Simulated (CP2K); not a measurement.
# Core excitations of pyridazine at the C K edge

Pyridazine (C₄H₄N₂) as a free molecule: its C 1s excitations, computed by linear-response time-dependent DFT in CP2K (PBE with 45 % exact exchange, aug-cc-pVDZ basis) at a relaxed geometry; the core level is corrected by the GW2X method. Each line is drawn as a Gaussian of 0.5 eV full width. Dashed lines mark the ionisation thresholds.

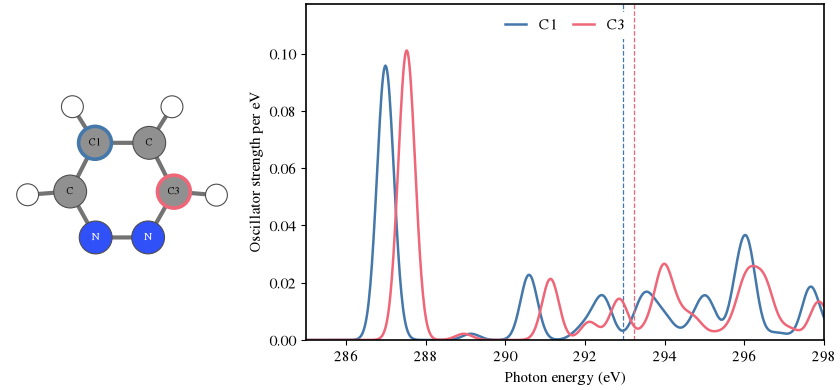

The first maxima lie at 287.0 eV for C1 (bonded to two C and H) and 287.5 eV for C3 (bonded to C, N and H). Their ionisation energies agree to within 0.3 eV. C1 and C3 stand for several atoms each with the same bonds; the curves are for one atom. Against measured spectra such C 1s lines come out up to 2.5 eV too high, by how much varies from molecule to molecule. Vibrations aren't included. Past the threshold the finite basis replaces the continuum by separate lines, which shouldn't be read one by one.

Run time: 18 s on 4 threads of Arm Neoverse V1, shared host (CP2K, core-level spectrum, PBEh(45%), all-electron, C4H4N2, 10 atoms, basis aug-cc-pVDZ).
